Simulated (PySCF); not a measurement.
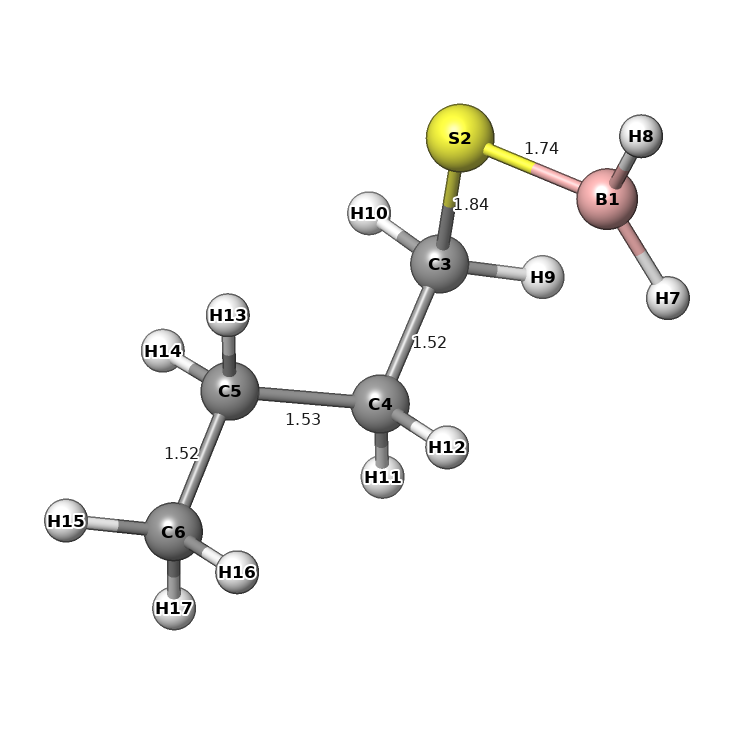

Bond lengths are marked in Å; every bond is drawn as one stick. Computed geometry: GFN2-xTB optimisation. No frequency run is at hand to confirm it as a minimum.

Which of the marked bonds are single, double, triple or aromatic?

Answer. B1–S2 single; S2–C3 single; C3–C4 single; C4–C5 single; C5–C6 single.

Write the SMILES.

Answer. BSCCCC

Cost: the TDDFT B3LYP/def2-SVPD run behind this (17 atoms in its input) took 61 s (wall time) on one thread of AMD EPYC, with a peak memory of 0.85 GiB. The host was shared with other jobs, which can slow a run.
